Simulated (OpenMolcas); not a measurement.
# GeH3O2F (SMILES [OH][GeH]([OH])[F]), step by step

Aim: a single-point energy (HF/ANO-R0), then a single-point energy (CASSCF(2,2)/ANO-R1), then the energy along one coordinate (CASPT2(2,2)/ANO-R1), then the energy along one coordinate (SC-NEVPT2(2,2)/ANO-R1), then an energy scan (MC-PDFT[tPBE](2,2)/ANO-R1) of GeH3O2F. 

The calculation is run with OpenMolcas 26.06.

**1. The molecule**

GeH3O2F: 7 atoms, total charge 0, spin state singlet. As SMILES, `[OH][GeH]([OH])[F]`. The coordinates come from a PBE0-D4/def2-TZVP relaxation. This is one conformer, not always the lowest.

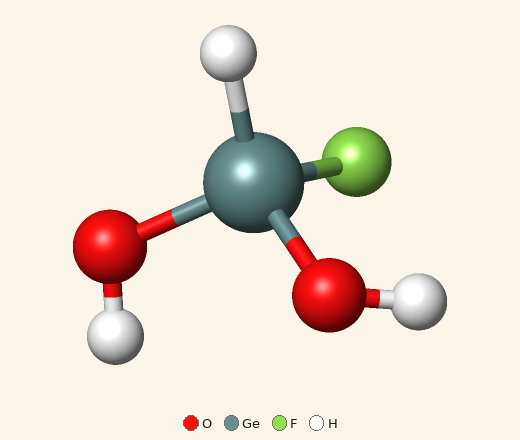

The structure, seen from a chosen angle (oxygen red, germanium teal, fluorine green, hydrogen white).

**2. A single-point energy at HF/ANO-R0 (sfX2C) (run 1)**

Input file input.xyz:

```xyz
7

O     -0.352900     1.140300    -0.859300
Ge    -0.107500    -0.026800     0.432400
O      1.518200    -0.656000     0.307600
F     -1.260300    -1.284500     0.113200
H     -1.209200     1.041800    -1.283900
H     -0.331400     0.485800     1.847500
H      1.804400    -0.768700    -0.603100
```

Input file step1.inp:

```
&GATEWAY
COORD=input.xyz
BASIS=ANO-R0
GROUP=NoSym
&SEWARD
&SCF
PRORBITALS=0
&LOCALISATION
OCCUPIED
FREEZE
PIPEK-MEZEY
&LOCALISATION
FILEORB=$Project.LocOrb
VIRTUAL
PIPEK-MEZEY
```

On the command line:

```sh
$ export MOLCAS_MEM=1860
$ pymolcas step1.inp > step1.log
```

What it wrote, cut to the lines that bear on the results:

```text
--- Start Module: gateway ---
[...]
--- Stop Module: gateway /rc=_RC_ALL_IS_WELL_ ---
[...]
      Basis functions           36
[...]
       Convergence after  12 Iterations
[...]
::    Total SCF energy                              -2347.5584160610
[...]
      Total spin, S                                     0.0000000000
[...]
      Total electronic charge=   60.000000
      Total            charge=   -0.000000
[...]
      Dipole Moment (debye):
      Origin of the operator (angstrom)=   -0.1015   -0.1397    0.1974
                   X= -3.4238E-01               Y= -1.3310E-01               Z= -2.2917E+00           Total=  2.3209E+00
      Quadrupole Moment (debye*angstrom):
[...]
--- Start Module: localisation ---
[...]
--- Stop Module: localisation /rc=_RC_ALL_IS_WELL_ ---
--- Start Module: localisation ---
[...]
--- Stop Module: localisation /rc=_RC_ALL_IS_WELL_ ---
[...]
```

Wall time 4.2 s (1 thread of Arm Neoverse V1, shared host); peak memory 0.42 GiB.

**3. A single-point energy at CASSCF(2,2)/ANO-R1 (sfX2C, RICD fitting) (run 2)**

input.xyz is that of step 2.

Input file step2.input:

```
&GATEWAY
  Coord=input.xyz
  Basis=ANO-R0
  Group=NoSym

&SEWARD

&RASSCF
  FileOrb=$CurrDir/step1.LocOrb
  Alter=1
  1 21 30
  Spin=1
  Nactel=2 0 0
  Inactive=29
  Ras2=2
  OrbListing=Nothing
>>> COPY $Project.RunFile RUNFIL1
>>> COPY $Project.RasOrb INPORB

&GATEWAY
  Coord=input.xyz
  Basis=ANO-R1
  Group=NoSym
  RICD

&SEWARD
>>> COPY $Project.RunFile RUNFIL2

&EXPBAS

&RASSCF
  FileOrb=$Project.ExpOrb
  Spin=1
  Nactel=2 0 0
  Inactive=29
  Ras2=2
  OrbListing=Nothing
  OrbAppear=Compact
```

On the command line:

```sh
$ export MOLCAS_MEM=1860
$ pymolcas step2.input > step2.log
```

What it wrote, cut to the lines that bear on the results:

```text
--- Start Module: gateway ---
[...]
      Basis functions           36
[...]
      Number of active orbitals                  2
[...]
      Spin quantum number                      0.0
[...]
      Active orbitals                            2
[...]
      Number of CSFs                             3
[...]
      Number of root(s) required                 1
[...]
      Convergence after 16 iterations
[...]
      printout of CI-coefficients larger than  0.05 for root  1
      energy=   -2347.564825
      conf/sym  11     Coeff  Weight
             1  20   0.99615 0.99232
             3  02  -0.08761 0.00768
      Natural orbitals and occupation numbers for root  1
      sym 1:   1.984649   0.015351
      ************************************************************************************************************************
      *                                                    Final results                                                     *
[...]
::    RASSCF root number  1 Total energy:  -2347.56482540
[...]
      Basis functions           96
[...]
      Convergence after 13 iterations
[...]
::    RASSCF root number  1 Total energy:  -2348.44318862
[...]
      Total electronic charge=   60.000000
      Total            charge=   -0.000000
[...]
```

Wall time 17 s (1 thread of Arm Neoverse V1, shared host); peak memory 0.42 GiB.

**4. An energy scan at CASPT2(2,2)/ANO-R1 (sfX2C, RICD fitting, ipea shift 0.25 Eh, pt2 variant SS) (run 3)**

Input file step3.inp:

```
>>> COPY $CurrDir/step2.RasOrb $Project.RasOrb
>>> ForEach K in (1, 2, 3, 4, 5, 6, 7, 8, 9)

&GATEWAY
 Coord=$CurrDir/point$K.xyz
 Basis=ANO-R1
 Group=NoSym
 RICD

&SEWARD

&RASSCF
 FileOrb=$Project.RasOrb
 Spin=1
 Nactel=2 0 0
 Inactive=29
 Ras2=2
 OrbListing=Nothing
 OrbAppear=Compact

&CASPT2
 Imaginary=0.2
 Frozen=12
>>> EndDo
```

On the command line:

```sh
$ export MOLCAS_MEM=1860
$ pymolcas step3.inp > step3.log
```

What it wrote:

```text
--- Start Module: gateway ---

                                              &GATEWAY

                       available to each process: 1.9 GB of memory, 1 thread

++    Symmetry information:
      ---------------------

                    Character Table for C1

                             E
                    a        1  x, y, xy, Rz, z, xz, Ry, yz, Rx, I
--

++    Basis set information:
      ----------------------

      Basis set label: O.ANO-R...3S2P1D.

      Electronic valence basis set:
      ------------------
      Associated Effective Charge   8.000000 au
      Associated Actual Charge      8.000000 au
      Nuclear Model: Finite nucleus - Gaussian distribution
        Gaussian exponent, Xi/bohr**(-2):  5.86314E+08

      Shell  nPrim  nBasis  Cartesian Spherical Contaminant
         s      13       3        X
         p       8       2        X
         d       4       1                 X

      Basis set label: GE.ANO-R...5S4P3D1F.

      Electronic valence basis set:
      ------------------
      Associated Effective Charge  32.000000 au
      Associated Actual Charge     32.000000 au
      Nuclear Model: Finite nucleus - Gaussian distribution
        Gaussian exponent, Xi/bohr**(-2):  2.52356E+08

      Shell  nPrim  nBasis  Cartesian Spherical Contaminant
         s      20       5        X
         p      15       4        X
         d       9       3                 X
         f       6       1                 X

      Basis set label: O.ANO-R...3S2P1D.

      Electronic valence basis set:
      ------------------
      Associated Effective Charge   8.000000 au
      Associated Actual Charge      8.000000 au
      Nuclear Model: Finite nucleus - Gaussian distribution
        Gaussian exponent, Xi/bohr**(-2):  5.86314E+08

      Shell  nPrim  nBasis  Cartesian Spherical Contaminant
         s      13       3        X
         p       8       2        X
         d       4       1                 X

      Basis set label: F.ANO-R...3S2P1D.

      Electronic valence basis set:
      ------------------
      Associated Effective Charge   9.000000 au
      Associated Actual Charge      9.000000 au
      Nuclear Model: Finite nucleus - Gaussian distribution
        Gaussian exponent, Xi/bohr**(-2):  5.35469E+08

      Shell  nPrim  nBasis  Cartesian Spherical Contaminant
         s      13       3        X
         p       8       2        X
         d       4       1                 X

      Basis set label: H.ANO-R...2S1P.

      Electronic valence basis set:
      ------------------
      Associated Effective Charge   1.000000 au
      Associated Actual Charge      1.000000 au
      Nuclear Model: Finite nucleus - Gaussian distribution
        Gaussian exponent, Xi/bohr**(-2):  2.12482E+09

      Shell  nPrim  nBasis  Cartesian Spherical Contaminant
         s       7       2        X
         p       4       1        X
--

++    Molecular structure info:
      -------------------------

                    ************************************************
                    **** Cartesian Coordinates / bohr, angstrom ****
                    ************************************************

     Center  Label                x              y              z                     x              y              z
        1      O1              -0.709328       2.252026      -1.355586             -0.375360       1.191721      -0.717345
        2      GE2             -0.245589       0.046527       1.085374             -0.129960       0.024621       0.574355
        3      O3               2.826539      -1.142489       0.849536              1.495740      -0.604579       0.449555
        4      F4              -2.424065      -2.330182       0.482173             -1.282760      -1.233079       0.255155
        5      H5              -2.327500       2.065888      -2.157963             -1.231660       1.093221      -1.141945
        6      H6              -0.626255       0.918029       3.491269             -0.331400       0.485800       1.847500
        7      H7               3.367379      -1.355461      -0.871438              1.781940      -0.717279      -0.461145

                    ***************************************
                    *    InterNuclear Distances / bohr    *
                    ***************************************

               1 O1            2 GE2           3 O3            4 F4            5 H5            6 H6
    1 O1       0.000000
    2 GE2      3.322283        0.000000
    3 O3       5.374723        3.302627        0.000000
    4 F4       5.226309        3.279993        5.395777        0.000000
    5 H5       1.815748        4.351024        6.775164        5.128847        0.000000
    6 H6       5.027768        2.587036        4.811058        4.778875        6.010461        0.000000
    7 H7       5.465153        4.341453        1.816484        6.026870        6.767010        6.336488

               7 H7
    7 H7       0.000000

                    *******************************************
                    *    InterNuclear Distances / angstrom    *
                    *******************************************

[... 153 lines left out ...]
      Convergence after 10 iterations
[... 12 lines left out ...]
      conf/sym  11     Coeff  Weight
[... 14 lines left out ...]
      RASSCF energy for state  1                  -2348.43339703
[... 42 lines left out ...]
      Dipole Moment (debye):
[... 118 lines left out ...]
      Imaginary shift                            0.20
[... 50 lines left out ...]
      Total energy:           -2349.4743764412
[... 298 lines left out ...]
                                         RASSCF iterations: Energy and convergence statistics
[... 22 lines left out ...]
      energy=   -2348.443188
[... 11 lines left out ...]
++    Final optimization conditions:
[... 17 lines left out ...]
      Von Neumann Entropy (Root   1) =  0.08511
[... 105 lines left out ...]
 ###    WARNING: User changed nr of frozen orbitals.                         ###
[... 88 lines left out ...]
      Reference energy:       -2348.4431883594
[... 233 lines left out ...]
      Nuclear repulsion energy =  326.08990746
[... 90 lines left out ...]
      printout of CI-coefficients larger than  0.05 for root  1
[... 9 lines left out ...]
      *                                                    Final results                                                     *
[... 19 lines left out ...]
::    RASSCF root number  1 Total energy:  -2348.43684814
[... 92 lines left out ...]
      Spin density orbitals for root   1 are written to the SPDORB.1 file
[... 98 lines left out ...]
  FINAL CASPT2 RESULT:
[... 25 lines left out ...]
::    CASPT2 Root  1     Total energy:  -2349.47379337
[... 296 lines left out ...]
      Note: transformation to natural orbitals
[... 8 lines left out ...]
      Natural orbitals and occupation numbers for root  1
[... 20 lines left out ...]
      Final state energy(ies):
[... 94 lines left out ...]
      Natural orbitals for root   1 are written to the RASORB.1 file
[... 72 lines left out ...]
 Compute H0 matrices for state    1
[... 33 lines left out ...]
      Reference weight:           0.82719
[... 306 lines left out ...]
      Convergence after  8 iterations
[... 12 lines left out ...]
      conf/sym  11     Coeff  Weight
[... 14 lines left out ...]
      RASSCF energy for state  1                  -2348.37929387
[... 42 lines left out ...]
      Dipole Moment (debye):
[... 116 lines left out ...]
      Imaginary shift                            0.20
[... 49 lines left out ...]
      Total energy:           -2349.4129531143
[... 297 lines left out ...]
                                         RASSCF iterations: Energy and convergence statistics
[... 22 lines left out ...]
      energy=   -2348.343894
[... 11 lines left out ...]
++    Final optimization conditions:
[... 17 lines left out ...]
      Von Neumann Entropy (Root   1) =  0.53565
[... 103 lines left out ...]
 ###    WARNING: User changed nr of frozen orbitals.                         ###
[... 86 lines left out ...]
      Reference energy:       -2348.3438936467
[... 232 lines left out ...]
      Nuclear repulsion energy =  320.06339466
[... 90 lines left out ...]
      printout of CI-coefficients larger than  0.05 for root  1
[... 9 lines left out ...]
      *                                                    Final results                                                     *
[... 19 lines left out ...]
::    RASSCF root number  1 Total energy:  -2348.32014947
[... 92 lines left out ...]
      Spin density orbitals for root   1 are written to the SPDORB.1 file
[... 96 lines left out ...]
  FINAL CASPT2 RESULT:
[... 25 lines left out ...]
::    CASPT2 Root  1     Total energy:  -2349.35120538
[... 296 lines left out ...]
      Note: transformation to natural orbitals
[... 8 lines left out ...]
      Natural orbitals and occupation numbers for root  1
[... 20 lines left out ...]
      Final state energy(ies):
[... 94 lines left out ...]
      Natural orbitals for root   1 are written to the RASORB.1 file
[... 72 lines left out ...]
 Compute H0 matrices for state    1
[... 31 lines left out ...]
      Reference weight:           0.82754
[... 308 lines left out ...]
      Convergence after  7 iterations
[... 12 lines left out ...]
      conf/sym  11     Coeff  Weight
[... 14 lines left out ...]
      RASSCF energy for state  1                  -2348.30649011
[... 42 lines left out ...]
      Dipole Moment (debye):
[... 26 lines left out ...]
      Total       -0.7767   1.1768  -0.7639  -0.4964   0.4311  -0.0001   0.4292
--

      Natural Bond Order analysis for root number:  1

++    Natural Bond Order analysis
      ---------------------------
      Based on LoProp computed density
      -------------------------------------------------------------------------------------
      Atom A       Atom B       Bond Order
      -------------------------------------------------------------------------------------
      NBO located      0.999 non-bonded electrons on atom O1
      NBO located      1.001 non-bonded electrons on atom GE2
      NBO located      1.001 non-bonded electrons on atom GE2
      NBO located      0.998 non-bonded electrons on atom GE2
      NBO located      0.998 non-bonded electrons on atom GE2
      NBO located      0.998 non-bonded electrons on atom GE2
      NBO located      0.999 non-bonded electrons on atom GE2
      NBO located      0.999 non-bonded electrons on atom GE2
      NBO located      0.999 non-bonded electrons on atom GE2
      NBO located      0.998 non-bonded electrons on atom GE2
      NBO located      1.000 non-bonded electrons on atom GE2
      NBO located      1.000 non-bonded electrons on atom GE2
      NBO located      1.000 non-bonded electrons on atom GE2
      NBO located      1.000 non-bonded electrons on atom GE2
      NBO located      1.000 non-bonded electrons on atom GE2
      NBO located      0.999 non-bonded electrons on atom O3
      NBO located      1.000 non-bonded electrons on atom F4
      NBO located      1.019 non-bonded electrons on atom F4
      The remaining   13.619 electrons are to be considered as diffuse
--

--

      Average orbitals are written to the RASORB file
      Natural orbitals for root   1 are written to the RASORB.1 file
      Spin density orbitals for root   1 are written to the SPDORB.1 file

--- Stop Module: rasscf /rc=_RC_ALL_IS_WELL_ ---
--- Module rasscf spent 3 seconds ---

--- Start Module: caspt2 ---

                                              &CASPT2

                       available to each process: 1.9 GB of memory, 1 thread

 ###############################################################################
 ###    WARNING: User changed nr of frozen orbitals.                         ###
 ###############################################################################

++    Wave function specifications:
      -----------------------------

      Number of closed shell electrons          34
      Number of electrons in active shells       2
      Max number of holes in RAS1 space          0
      Max number of electrons in RAS3 space      0
      Number of inactive orbitals               17
      Number of active orbitals                  2
      Number of secondary orbitals              65
      Spin quantum number                      0.0
      State symmetry                             1
      Number of CSFs                             3
      Number of CASSCF root(s) available         1
      CASPT2 state passed to geometry opt.       1
      A file JOBMIX will be created
      This is a CASSCF or RASSCF reference function
--

++    Orbital specifications:
      -----------------------

      Symmetry species                           1
                                                 a
      Frozen orbitals                           12
      Inactive orbitals                         17
      Active orbitals                            2
      Secondary orbitals                        65
      Deleted orbitals                           0
      Number of basis functions                 96
--

++    CASPT2 specifications:
      ----------------------

      Type of calculation                        SS-CASPT2
      Fock operator                              state-specific
      IPEA shift                                 0.25
      Real shift                                 0.00
      Imaginary shift                            0.20
      The input orbitals will be transformed to quasi-canonical
--

--------------------------------------------------------------------------------
 Estimated memory requirements:
  POLY3 :                   250070
  RHS:                      934594
  SIGMA :                   906370
  PRPCTL:                        0
 Available workspace:    232484478

++ CASPT2 computation for group   1

********************************************************************************
 Multi-State initialization phase begins for group   1
--------------------------------------------------------------------------------
********************************************************************************
 Compute H0 matrices for state    1
--------------------------------------------------------------------------------
--------------------------------------------------------------------------------
 H0 matrices have been computed.

********************************************************************************
  CASPT2 EQUATION SOLUTION
--------------------------------------------------------------------------------

  Total nr of CASPT2 parameters:
   Before reduction:      810891
   After  reduction:      799167

 Variance of |WF0>:       7.8079322186

 The contributions to the second order correlation energy in atomic units.
-----------------------------------------------------------------------------------------------------------------------------
  IT.      VJTU        VJTI        ATVX        AIVX        VJAI        BVAT        BJAT        BJAI        TOTAL       RNORM
-----------------------------------------------------------------------------------------------------------------------------
   1     0.000000   -0.000009   -0.000000   -0.002823   -0.022459   -0.000035   -0.031878   -0.969297   -1.026501    0.000686
   2     0.000000   -0.000010   -0.000000   -0.002842   -0.022467   -0.000035   -0.031883   -0.969306   -1.026541    0.000083
   3     0.000000   -0.000010   -0.000000   -0.002842   -0.022466   -0.000035   -0.031881   -0.969304   -1.026537    0.000007
-----------------------------------------------------------------------------------------------------------------------------

  FINAL CASPT2 RESULT:

      Reference energy:       -2348.3064901122
      E2 (Non-variational):      -1.0265368398
      Shift correction:          -0.0024479201
      E2 (Variational):          -1.0289847599
      Total energy:           -2349.3354748721
      Residual norm:              0.0000006554
      Reference weight:           0.82787

      Contributions to the CASPT2 correlation energy
      Active & Virtual Only:         -0.0000345051
      One Inactive Excited:          -0.0347233502
      Two Inactive Excited:          -0.9917789845

++ Denominators, etc.
--------------------------------------------------------------------------------------------------------------
 Report on small energy denominators, large coefficients, and large energy contributions.
CASE  SYMM ACTIVE-MIX  NON-ACTIVE INDICES          DENOMINATOR     RHS VALUE       COEFFICIENT     CONTRIBUTION
--

   (Skipping property calculation,
    use PROP keyword to activate)
--

  Total CASPT2 energies:
::    CASPT2 Root  1     Total energy:  -2349.33547487

  A NEW JOBIPH FILE NAMED 'JOBMIX' IS PREPARED.
********************************************************************************
--- Stop Module: caspt2 /rc=_RC_ALL_IS_WELL_ ---
--- Module caspt2 spent 1 second ---

>>> END FOREACH

.##################.
.# Happy landing! #.
.##################.

    Timing: Wall=114.44 User=104.96 System=9.36
```

Run time: 1.9 min. Hardware: 1 thread of Arm Neoverse V1, shared host; peak memory 0.15 GiB.

The scan, from its lowest point:

```csv
H6–Ge2 (Å),energy (kJ/mol)
1.369,19.7
1.522,0.0
1.674,21.2
1.902,85.1
2.206,180.9
2.587,277.0
3.043,343.0
3.652,375.1
4.565,384.3
```

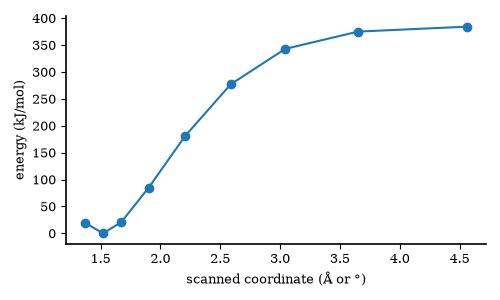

Energy along the scan.

(Part 1 of 3 ends here.)
